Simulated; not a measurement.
**C12H20O4Sn: relaxing the atoms, batch in weak fields and harmonic vibrations**

Aim: for C12H20O4Sn, 4 runs in a chain (relaxing the atoms, batch in weak fields and harmonic vibrations).

Program: an electronic-structure code. Level of theory: DFT PBE+D3(BJ), Gaussian basis def2-SVP, and further levels as typed in the inputs. These are calculated values, not measurements.

1 further run of the same task is left out (it didn't finish).

## (1) The structure to begin with

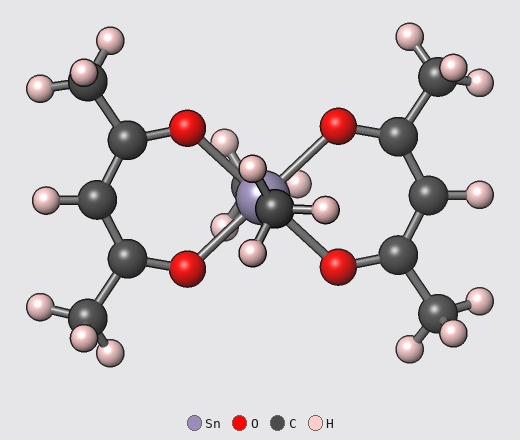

Start, viewed face on; tin purple, oxygen red, carbon dark grey, hydrogen pink.

Structure file:

```xyz
37

Sn    0.0000    0.0000    0.0000
O     1.5943    1.4868    0.0000
O     1.5943   -1.4868    0.0000
C     2.8600    1.2500    0.0000
C     2.8600   -1.2500    0.0000
C     3.5000    0.0000    0.0000
H     4.5800    0.0000    0.0000
C     3.7000    2.5000    0.0000
C     3.7000   -2.5000    0.0000
H     3.9024    2.8013   -1.0279
H     3.1636    3.2978    0.5139
H     4.6413    2.3048    0.5139
H     3.9024   -2.8013   -1.0279
H     4.6413   -2.3048    0.5139
H     3.1636   -3.2978    0.5139
O    -1.5943   -1.4868    0.0000
O    -1.5943    1.4868    0.0000
C    -2.8600   -1.2500    0.0000
C    -2.8600    1.2500    0.0000
C    -3.5000    0.0000    0.0000
H    -4.5800    0.0000    0.0000
C    -3.7000   -2.5000    0.0000
C    -3.7000    2.5000    0.0000
H    -3.9024   -2.8013   -1.0279
H    -3.1636   -3.2978    0.5139
H    -4.6413   -2.3048    0.5139
H    -3.9024    2.8013   -1.0279
H    -4.6413    2.3048    0.5139
H    -3.1636    3.2978    0.5139
C     0.0000    0.0000    2.1200
C     0.0000    0.0000   -2.1200
H    -1.0279    0.0000    2.4830
H     0.5139   -0.8902    2.4830
H     0.5139    0.8902    2.4830
H    -1.0279    0.0000   -2.4830
H     0.5139    0.8902   -2.4830
H     0.5139   -0.8902   -2.4830
```

## (2) Relaxing the atoms: C12H20O4Sn

Input file input.yaml:

```yaml
relax:
  f_tol: 0.003
  max_steps: 200
crystal:
  periodic: [false, false, false]
  atoms:
    - { symbol: Sn, position_ang: [0.0, 0.0, 0.0] }
    - { symbol: O, position_ang: [1.59435, 1.48676, 0.0] }
    - { symbol: O, position_ang: [1.59435, -1.48676, 0.0] }
    - { symbol: C, position_ang: [2.86, 1.25, 0.0] }
    - { symbol: C, position_ang: [2.86, -1.25, 0.0] }
    - { symbol: C, position_ang: [3.5, 0.0, 0.0] }
    - { symbol: H, position_ang: [4.58, 0.0, 0.0] }
    - { symbol: C, position_ang: [3.7, 2.5, 0.0] }
    - { symbol: C, position_ang: [3.7, -2.5, 0.0] }
    - { symbol: H, position_ang: [3.90245, 2.80127, -1.02787] }
    - { symbol: H, position_ang: [3.16362, 3.29776, 0.51394] }
    - { symbol: H, position_ang: [4.64129, 2.30477, 0.51394] }
    - { symbol: H, position_ang: [3.90245, -2.80127, -1.02787] }
    - { symbol: H, position_ang: [4.64129, -2.30477, 0.51394] }
    - { symbol: H, position_ang: [3.16362, -3.29776, 0.51394] }
    - { symbol: O, position_ang: [-1.59435, -1.48676, 0.0] }
    - { symbol: O, position_ang: [-1.59435, 1.48676, 0.0] }
    - { symbol: C, position_ang: [-2.86, -1.25, 0.0] }
    - { symbol: C, position_ang: [-2.86, 1.25, 0.0] }
    - { symbol: C, position_ang: [-3.5, 0.0, 0.0] }
    - { symbol: H, position_ang: [-4.58, 0.0, 0.0] }
    - { symbol: C, position_ang: [-3.7, -2.5, 0.0] }
    - { symbol: C, position_ang: [-3.7, 2.5, 0.0] }
    - { symbol: H, position_ang: [-3.90245, -2.80127, -1.02787] }
    - { symbol: H, position_ang: [-3.16362, -3.29776, 0.51394] }
    - { symbol: H, position_ang: [-4.64129, -2.30477, 0.51394] }
    - { symbol: H, position_ang: [-3.90245, 2.80127, -1.02787] }
    - { symbol: H, position_ang: [-4.64129, 2.30477, 0.51394] }
    - { symbol: H, position_ang: [-3.16362, 3.29776, 0.51394] }
    - { symbol: C, position_ang: [0.0, 0.0, 2.12] }
    - { symbol: C, position_ang: [0.0, 0.0, -2.12] }
    - { symbol: H, position_ang: [-1.02787, 0.0, 2.48297] }
    - { symbol: H, position_ang: [0.51394, -0.89016, 2.48297] }
    - { symbol: H, position_ang: [0.51394, 0.89016, 2.48297] }
    - { symbol: H, position_ang: [-1.02787, 0.0, -2.48297] }
    - { symbol: H, position_ang: [0.51394, 0.89016, -2.48297] }
    - { symbol: H, position_ang: [0.51394, -0.89016, -2.48297] }
basis:
  gaussian: { orbitals: def2-SVP }
hamiltonian:
  xc: pbe
  dispersion: d3bj
```

Started as:

```sh
$ dft run input.yaml --threads 8 --pin off --max-ram 20480MiB --backend cpu --events-out ev --progress --plain --runs-dir out
```

Output:

```text
Warning: RAYON_NUM_THREADS=8 ignored (pool sized by the plan → 8); use --threads N
The last accepted step is kept in <dir> (removed where the run ends without a failure and the disk answers)
Engine: dft, aarch64-unknown-linux-gnu
Functional definition: PBE
  parameter kappa = 0.804
  parameter beta = 0.06672455060314922
  exchange = pbe_x(kappa = kappa, mu = beta*pi^2/3)
  correlation = pbe_c(beta = beta)
3919 factors; their error is unknown
mean field evaluation 1: about -26709.6311 eV, gradient 1.3e2 eV
mean field evaluation 2: about -26667.0937 eV, gradient 1.8e2 eV
mean field evaluation 4: about -26749.9689 eV, gradient 2.0e1 eV
mean field evaluation 8: about -26750.7468 eV, gradient 3.4e-1 eV
mean field evaluation 16: about -26750.5809 eV, gradient 7.3e-3 eV
mean field -26750.58092069 eV, -983.0657166404 hartree, gradient 2.2e-5 eV, S^2 0.000000; 0 other end points of the search recorded, 0 dependent functions left out
the calculation of the forces begins
reference -26750.58099036 eV, -983.0657192005 hartree; 73, 73 occupied and 277, 277 virtual orbitals, 3919 factors
relax step   1: F+E_penalty+E_count = -26751.71456848 eV  Δ(F+E_penalty+E_count) = +0.000e0 eV  max|allowed force component| = 8.139e-1 eV/Å  Δτ_max = 0.0000 Å  (40 SCF iters, accepted)
these checks for a lower state are left out or cut short: starts, cluster_reference, orbital_swaps, neighbouring_geometries, increment
3919 factors; their error is unknown
mean field evaluation 32: about -26750.8737 eV, gradient 1.8e-5 eV
mean field -26750.87373873 eV, -983.0764775050 hartree, gradient 1.8e-5 eV, S^2 0.000000; 0 other end points of the search recorded, 0 dependent functions left out
the calculation of the forces begins
reference -26750.87380943 eV, -983.0764801029 hartree; 73, 73 occupied and 277, 277 virtual orbitals, 3919 factors
relax step   2: F+E_penalty+E_count = -26751.98248859 eV  Δ(F+E_penalty+E_count) = -2.679e-1 eV  max|allowed force component| = 2.984e-1 eV/Å  Δτ_max = 0.1274 Å  (36 SCF iters, accepted)
these checks for a lower state are left out or cut short: starts, cluster_reference, orbital_swaps, neighbouring_geometries, increment
3919 factors; their error is unknown
mean field -26750.89627314 eV, -983.0773056292 hartree, gradient 9.5e-6 eV, S^2 0.000000; 0 other end points of the search recorded, 0 dependent functions left out
the calculation of the forces begins
reference -26750.89634382 eV, -983.0773082268 hartree; 73, 73 occupied and 277, 277 virtual orbitals, 3919 factors
relax step   3: F+E_penalty+E_count = -26752.00368762 eV  Δ(F+E_penalty+E_count) = -2.120e-2 eV  max|allowed force component| = 1.627e-1 eV/Å  Δτ_max = 0.0663 Å  (36 SCF iters, accepted)
[... from here on, the SCF cycles and remarks between the steps are left out ...]
relax step   4: F+E_penalty+E_count = -26752.01285461 eV  Δ(F+E_penalty+E_count) = -9.167e-3 eV  max|allowed force component| = 6.829e-2 eV/Å  Δτ_max = 0.0344 Å  (34 SCF iters, accepted)
relax step   5: F+E_penalty+E_count = -26752.01491236 eV  Δ(F+E_penalty+E_count) = -2.058e-3 eV  max|allowed force component| = 3.594e-2 eV/Å  Δτ_max = 0.0082 Å  (38 SCF iters, accepted)
relax step   6: F+E_penalty+E_count = -26752.01952682 eV  Δ(F+E_penalty+E_count) = -4.614e-3 eV  max|allowed force component| = 5.687e-2 eV/Å  Δτ_max = 0.0734 Å  (36 SCF iters, accepted)
relax step   7: F+E_penalty+E_count = -26752.02444240 eV  Δ(F+E_penalty+E_count) = -4.916e-3 eV  max|allowed force component| = 7.374e-2 eV/Å  Δτ_max = 0.0658 Å  (36 SCF iters, accepted)
relax step   8: F+E_penalty+E_count = -26752.02799097 eV  Δ(F+E_penalty+E_count) = -3.549e-3 eV  max|allowed force component| = 9.920e-2 eV/Å  Δτ_max = 0.0431 Å  (36 SCF iters, accepted)
relax step   9: F+E_penalty+E_count = -26752.03222407 eV  Δ(F+E_penalty+E_count) = -4.233e-3 eV  max|allowed force component| = 1.236e-1 eV/Å  Δτ_max = 0.0718 Å  (34 SCF iters, accepted)
relax step  10: F+E_penalty+E_count = -26752.02988119 eV  Δ(F+E_penalty+E_count) = +2.343e-3 eV  max|allowed force component| = 2.693e-1 eV/Å  Δτ_max = 0.0803 Å  (35 SCF iters, rejected (line search))
relax step  11: F+E_penalty+E_count = -26752.03729844 eV  Δ(F+E_penalty+E_count) = -5.074e-3 eV  max|allowed force component| = 5.503e-2 eV/Å  Δτ_max = 0.0401 Å  (35 SCF iters, accepted)
relax step  12: F+E_penalty+E_count = -26752.03832213 eV  Δ(F+E_penalty+E_count) = -1.024e-3 eV  max|allowed force component| = 1.248e-1 eV/Å  Δτ_max = 0.0550 Å  (35 SCF iters, accepted)
relax step  13: F+E_penalty+E_count = -26752.04128190 eV  Δ(F+E_penalty+E_count) = -2.960e-3 eV  max|allowed force component| = 8.411e-2 eV/Å  Δτ_max = 0.0681 Å  (34 SCF iters, accepted)
relax step  14: F+E_penalty+E_count = -26752.04266296 eV  Δ(F+E_penalty+E_count) = -1.381e-3 eV  max|allowed force component| = 5.905e-2 eV/Å  Δτ_max = 0.0315 Å  (35 SCF iters, accepted)
relax step  15: F+E_penalty+E_count = -26752.04355005 eV  Δ(F+E_penalty+E_count) = -8.871e-4 eV  max|allowed force component| = 3.890e-2 eV/Å  Δτ_max = 0.0222 Å  (35 SCF iters, accepted)
relax step  16: F+E_penalty+E_count = -26752.04410906 eV  Δ(F+E_penalty+E_count) = -5.590e-4 eV  max|allowed force component| = 8.226e-2 eV/Å  Δτ_max = 0.0355 Å  (34 SCF iters, accepted)
relax step  17: F+E_penalty+E_count = -26752.04463416 eV  Δ(F+E_penalty+E_count) = -5.251e-4 eV  max|allowed force component| = 2.882e-2 eV/Å  Δτ_max = 0.0199 Å  (35 SCF iters, accepted)
relax step  18: F+E_penalty+E_count = -26752.04479475 eV  Δ(F+E_penalty+E_count) = -1.606e-4 eV  max|allowed force component| = 2.292e-2 eV/Å  Δτ_max = 0.0057 Å  (36 SCF iters, accepted)
relax step  19: F+E_penalty+E_count = -26752.04489869 eV  Δ(F+E_penalty+E_count) = -1.039e-4 eV  max|allowed force component| = 1.737e-2 eV/Å  Δτ_max = 0.0091 Å  (36 SCF iters, accepted)
relax step  20: F+E_penalty+E_count = -26752.04498017 eV  Δ(F+E_penalty+E_count) = -8.149e-5 eV  max|allowed force component| = 1.419e-2 eV/Å  Δτ_max = 0.0148 Å  (35 SCF iters, accepted)
relax step  21: F+E_penalty+E_count = -26752.04501772 eV  Δ(F+E_penalty+E_count) = -3.754e-5 eV  max|allowed force component| = 8.219e-3 eV/Å  Δτ_max = 0.0105 Å  (36 SCF iters, accepted)
relax step  22: F+E_penalty+E_count = -26752.04503805 eV  Δ(F+E_penalty+E_count) = -2.033e-5 eV  max|allowed force component| = 7.109e-3 eV/Å  Δτ_max = 0.0076 Å  (37 SCF iters, accepted)
relax step  23: F+E_penalty+E_count = -26752.04505024 eV  Δ(F+E_penalty+E_count) = -1.220e-5 eV  max|allowed force component| = 5.985e-3 eV/Å  Δτ_max = 0.0053 Å  (29 SCF iters, accepted)
relax step  24: F+E_penalty+E_count = -26752.04506006 eV  Δ(F+E_penalty+E_count) = -9.816e-6 eV  max|allowed force component| = 1.141e-2 eV/Å  Δτ_max = 0.0067 Å  (36 SCF iters, accepted)
relax step  25: F+E_penalty+E_count = -26752.04506962 eV  Δ(F+E_penalty+E_count) = -9.564e-6 eV  max|allowed force component| = 1.827e-2 eV/Å  Δτ_max = 0.0085 Å  (37 SCF iters, accepted)
relax step  26: F+E_penalty+E_count = -26752.04509369 eV  Δ(F+E_penalty+E_count) = -2.407e-5 eV  max|allowed force component| = 1.058e-2 eV/Å  Δτ_max = 0.0073 Å  (37 SCF iters, accepted)
relax step  27: F+E_penalty+E_count = -26752.04511701 eV  Δ(F+E_penalty+E_count) = -2.332e-5 eV  max|allowed force component| = 9.863e-3 eV/Å  Δτ_max = 0.0043 Å  (36 SCF iters, accepted)
relax step  28: F+E_penalty+E_count = -26752.04513197 eV  Δ(F+E_penalty+E_count) = -1.496e-5 eV  max|allowed force component| = 9.537e-3 eV/Å  Δτ_max = 0.0064 Å  (35 SCF iters, accepted)
relax step  29: F+E_penalty+E_count = -26752.04514463 eV  Δ(F+E_penalty+E_count) = -1.266e-5 eV  max|allowed force component| = 9.962e-3 eV/Å  Δτ_max = 0.0080 Å  (37 SCF iters, accepted)
relax step  30: F+E_penalty+E_count = -26752.04515521 eV  Δ(F+E_penalty+E_count) = -1.058e-5 eV  max|allowed force component| = 9.340e-3 eV/Å  Δτ_max = 0.0067 Å  (37 SCF iters, accepted)
relax step  31: F+E_penalty+E_count = -26752.04516325 eV  Δ(F+E_penalty+E_count) = -8.037e-6 eV  max|allowed force component| = 5.514e-3 eV/Å  Δτ_max = 0.0053 Å  (36 SCF iters, accepted)
relax step  32: F+E_penalty+E_count = -26752.04516681 eV  Δ(F+E_penalty+E_count) = -3.562e-6 eV  max|allowed force component| = 2.859e-3 eV/Å  Δτ_max = 0.0033 Å  (27 SCF iters, accepted)
relax step  33: F+E_penalty+E_count = -26752.04516933 eV  Δ(F+E_penalty+E_count) = -2.518e-6 eV  max|allowed force component| = 4.472e-3 eV/Å  Δτ_max = 0.0049 Å  (37 SCF iters, accepted)
relax step  34: F+E_penalty+E_count = -26752.04517163 eV  Δ(F+E_penalty+E_count) = -2.296e-6 eV  max|allowed force component| = 3.883e-3 eV/Å  Δτ_max = 0.0037 Å  (28 SCF iters, accepted)
relax step  35: F+E_penalty+E_count = -26752.04517424 eV  Δ(F+E_penalty+E_count) = -2.610e-6 eV  max|allowed force component| = 5.593e-3 eV/Å  Δτ_max = 0.0020 Å  (27 SCF iters, accepted)
relax step  36: F+E_penalty+E_count = -26752.04517607 eV  Δ(F+E_penalty+E_count) = -1.836e-6 eV  max|allowed force component| = 2.116e-3 eV/Å  Δτ_max = 0.0010 Å  (27 SCF iters, accepted)
relax step  37: F+E_penalty+E_count = -26752.04517851 eV  Δ(F+E_penalty+E_count) = -2.437e-6 eV  max|allowed force component| = 2.204e-3 eV/Å  Δτ_max = 0.0040 Å  (27 SCF iters, accepted)
relax step  38: F+E_penalty+E_count = -26752.04518042 eV  Δ(F+E_penalty+E_count) = -1.915e-6 eV  max|allowed force component| = 3.157e-3 eV/Å  Δτ_max = 0.0047 Å  (29 SCF iters, accepted)
relax step  39: F+E_penalty+E_count = -26752.04518217 eV  Δ(F+E_penalty+E_count) = -1.744e-6 eV  max|allowed force component| = 3.519e-3 eV/Å  Δτ_max = 0.0047 Å  (28 SCF iters, accepted)
these checks for a lower state are left out or cut short: starts, cluster_reference, orbital_swaps, neighbouring_geometries, increment
3919 factors; their error is unknown
mean field -26750.93623418 eV, -983.0787741703 hartree, gradient 2.1e-5 eV, S^2 0.000000; 0 other end points of the search recorded, 0 dependent functions left out
the calculation of the forces begins
reference -26750.93630380 eV, -983.0787767288 hartree; 73, 73 occupied and 277, 277 virtual orbitals, 3919 factors
relax step  40: F+E_penalty+E_count = -26752.04518359 eV  Δ(F+E_penalty+E_count) = -1.424e-6 eV  max|allowed force component| = 2.907e-3 eV/Å  Δτ_max = 0.0039 Å  (27 SCF iters, accepted)
3919 factors; their error is unknown
mean field evaluation 320: about -26750.9362 eV, gradient 3.2e-3 eV
mean field -26750.93623418 eV, -983.0787741703 hartree, gradient 2.2e-5 eV, S^2 0.000000; 1 other end points of the search recorded, 0 dependent functions left out
the calculation of the forces begins
reference -26750.93630380 eV, -983.0787767288 hartree; 73, 73 occupied and 277, 277 virtual orbitals, 3919 factors
Total energy: -26752.04525321 eV, -983.1195298679 hartree
Atom 0 at    -0.001841     0.000240    -0.083367 Å, force     0.000140     0.000024    -0.000095 eV/Å
Atom 1 at     1.659485     1.511488    -0.046438 Å, force     0.001854    -0.000481     0.000066 eV/Å
Atom 2 at     1.659026    -1.511373    -0.046432 Å, force     0.001712     0.000404     0.000144 eV/Å
Atom 3 at     2.917293     1.273039     0.002977 Å, force    -0.001189     0.001137    -0.000004 eV/Å
Atom 4 at     2.916909    -1.273286     0.003022 Å, force    -0.001033    -0.001013    -0.000119 eV/Å
Atom 5 at     3.539314    -0.000220     0.029680 Å, force     0.000944    -0.000041     0.000131 eV/Å
Atom 6 at     4.636656    -0.000389     0.072523 Å, force    -0.001510     0.000009    -0.000025 eV/Å
Atom 7 at     3.792764     2.508562     0.032979 Å, force    -0.000449    -0.000416    -0.000197 eV/Å
Atom 8 at     3.792005    -2.509071     0.033078 Å, force    -0.000450     0.000450    -0.000276 eV/Å
Atom 9 at     3.581577     3.123995    -0.865458 Å, force     0.000116    -0.000460     0.000740 eV/Å
Atom 10 at     3.514403     3.128688     0.909626 Å, force    -0.000009    -0.000294    -0.000547 eV/Å
Atom 11 at     4.872750     2.277508     0.074436 Å, force    -0.000293     0.000198    -0.000039 eV/Å
Atom 12 at     3.580652    -3.124447    -0.865361 Å, force     0.000159     0.000435     0.000780 eV/Å
Atom 13 at     4.872058    -2.278332     0.074559 Å, force    -0.000310    -0.000227    -0.000050 eV/Å
Atom 14 at     3.513441    -3.129106     0.909723 Å, force    -0.000048     0.000286    -0.000517 eV/Å
Atom 15 at    -1.647252    -1.525971    -0.108449 Å, force    -0.002888    -0.000006    -0.000023 eV/Å
Atom 16 at    -1.647662     1.526162    -0.108489 Å, force    -0.002907    -0.000030    -0.000182 eV/Å
Atom 17 at    -2.898958    -1.277385    -0.001260 Å, force     0.001962     0.000919    -0.000028 eV/Å
Atom 18 at    -2.899296     1.277264    -0.001320 Å, force     0.001965    -0.000897     0.000604 eV/Å
Atom 19 at    -3.512631    -0.000146     0.068359 Å, force    -0.000392     0.000024    -0.000126 eV/Å
Atom 20 at    -4.607021    -0.000293     0.160667 Å, force     0.001779     0.000002    -0.000220 eV/Å
Atom 21 at    -3.783297    -2.506297     0.045187 Å, force    -0.000279    -0.000997    -0.000089 eV/Å
Atom 22 at    -3.783970     2.505940     0.045164 Å, force    -0.000255     0.000973    -0.000252 eV/Å
Atom 23 at    -3.619809    -3.103919    -0.874995 Å, force     0.000086     0.000409     0.001170 eV/Å
Atom 24 at    -3.468617    -3.146775     0.894394 Å, force    -0.000218     0.000408    -0.000762 eV/Å
Atom 25 at    -4.858235    -2.268303     0.141811 Å, force     0.000848    -0.000049    -0.000214 eV/Å
Atom 26 at    -3.620678     3.103616    -0.875016 Å, force     0.000085    -0.000384     0.001144 eV/Å
Atom 27 at    -4.858840     2.267656     0.141825 Å, force     0.000834     0.000048    -0.000223 eV/Å
Atom 28 at    -3.469430     3.146493     0.894368 Å, force    -0.000218    -0.000448    -0.000775 eV/Å
Atom 29 at    -0.065737     0.000515     2.065818 Å, force    -0.000311     0.000036     0.000310 eV/Å
Atom 30 at     0.022000     0.000559    -2.231124 Å, force    -0.000320    -0.000025    -0.000190 eV/Å
Atom 31 at    -1.120809    -0.000051     2.395156 Å, force     0.000462     0.000003    -0.000135 eV/Å
Atom 32 at     0.452545    -0.906347     2.428044 Å, force    -0.000035     0.000097     0.000023 eV/Å
Atom 33 at     0.451473     0.908111     2.427740 Å, force    -0.000038    -0.000094     0.000053 eV/Å
Atom 34 at    -1.018840    -0.000323    -2.601391 Å, force     0.000337     0.000000     0.000023 eV/Å
Atom 35 at     0.553473     0.908458    -2.570849 Å, force    -0.000070    -0.000079    -0.000037 eV/Å
Atom 36 at     0.555116    -0.906262    -2.571147 Å, force    -0.000062     0.000081    -0.000062 eV/Å
Dipole moment:     0.011490    -0.000077     0.041696 e Å
```

Wall time 5.2 min (8 threads of Arm Neoverse V1, shared host); peak memory 0.94 GiB.

Relaxation path:

| step | energy from step 1 (eV) | largest force component (eV/Å) |
| --- | --- | --- |
| 1 | 0.0000 | 0.8139 |
| 2 | -0.2679 | 0.2984 |
| 3 | -0.2891 | 0.1626 |
| 4 | -0.2983 | 0.0683 |
| 5 | -0.3003 | 0.0359 |
| 6 | -0.3050 | 0.0569 |
| 7 | -0.3099 | 0.0737 |
| 8 | -0.3134 | 0.0992 |
| 9 | -0.3177 | 0.1236 |
| 10 | -0.3153 | 0.2693 |
| 11 | -0.3227 | 0.0550 |
| 12 | -0.3238 | 0.1248 |
| 13 | -0.3267 | 0.0841 |
| 14 | -0.3281 | 0.0590 |
| 15 | -0.3290 | 0.0389 |
| 16 | -0.3295 | 0.0823 |
| 17 | -0.3301 | 0.0288 |
| 18 | -0.3302 | 0.0229 |
| 19 | -0.3303 | 0.0174 |
| 20 | -0.3304 | 0.0142 |
| 21 | -0.3305 | 0.0082 |
| 22 | -0.3305 | 0.0071 |
| 23 | -0.3305 | 0.0060 |
| 24 | -0.3305 | 0.0114 |
| 25 | -0.3305 | 0.0183 |
| 26 | -0.3305 | 0.0106 |
| 27 | -0.3305 | 0.0099 |
| 28 | -0.3306 | 0.0095 |
| 29 | -0.3306 | 0.0100 |
| 30 | -0.3306 | 0.0093 |
| 31 | -0.3306 | 0.0055 |
| 32 | -0.3306 | 0.0029 |
| 33 | -0.3306 | 0.0045 |
| 34 | -0.3306 | 0.0039 |
| 35 | -0.3306 | 0.0056 |
| 36 | -0.3306 | 0.0021 |
| 37 | -0.3306 | 0.0022 |
| 38 | -0.3306 | 0.0032 |
| 39 | -0.3306 | 0.0035 |
| 40 | -0.3306 | 0.0029 |

Step 1 is the start. Step 10 was tried and not accepted.

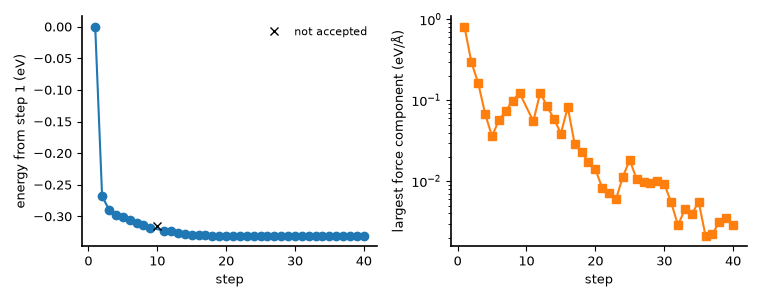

Energy and largest force along the relaxation.

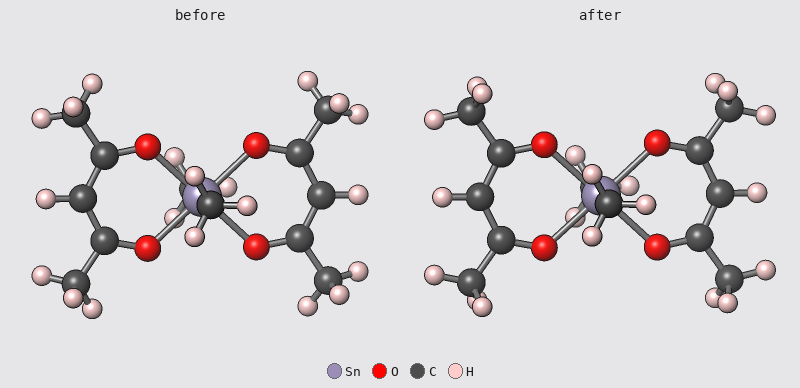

Before and after, at one scale.

Before: Bond lengths (14 of 38 bonds, heavy atoms first): Sn1–O2 2.180 Å, Sn1–O3 2.180 Å, O2–C4 1.288 Å, O3–C5 1.288 Å, C4–C6 1.404 Å, C5–C6 1.404 Å, C4–C8 1.506 Å, C5–C9 1.506 Å, Sn1–O16 2.180 Å, Sn1–O17 2.180 Å, O16–C18 1.288 Å, O17–C19 1.288 Å, C18–C20 1.404 Å, C19–C20 1.404 Å. Angles (14 of 73 angles, heavy atoms first): Sn1–O2–C4 126.4°, O2–Sn1–O3 86.0°, O2–Sn1–O16 180.0°, O2–Sn1–O17 94.0°, O2–Sn1–C30 90.0°, O2–Sn1–C31 90.0°, O3–Sn1–O16 94.0°, O3–Sn1–O17 180.0°, O3–Sn1–C30 90.0°, O3–Sn1–C31 90.0°, O16–Sn1–O17 86.0°, O16–Sn1–C30 90.0°, O16–Sn1–C31 90.0°, O17–Sn1–C30 90.0°.

After: Bond lengths (14 of 38 bonds, heavy atoms first): Sn1–O2 2.246 Å, Sn1–O3 2.246 Å, O2–C4 1.281 Å, O3–C5 1.281 Å, C4–C6 1.417 Å, C5–C6 1.417 Å, C4–C8 1.515 Å, C5–C9 1.515 Å, Sn1–O16 2.244 Å, Sn1–O17 2.245 Å, O16–C18 1.281 Å, O17–C19 1.281 Å, C18–C20 1.419 Å, C19–C20 1.419 Å. Angles (14 of 73 angles, heavy atoms first): Sn1–O2–C4 127.0°, O2–Sn1–O3 84.6°, O2–Sn1–O16 179.4°, O2–Sn1–O17 94.9°, O2–Sn1–C30 90.3°, O2–Sn1–C31 90.5°, O3–Sn1–O16 94.9°, O3–Sn1–O17 179.4°, O3–Sn1–C30 90.3°, O3–Sn1–C31 90.5°, O16–Sn1–O17 85.7°, O16–Sn1–C30 89.4°, O16–Sn1–C31 89.8°, O17–Sn1–C30 89.4°.

(Part 1 of 3 ends here.)
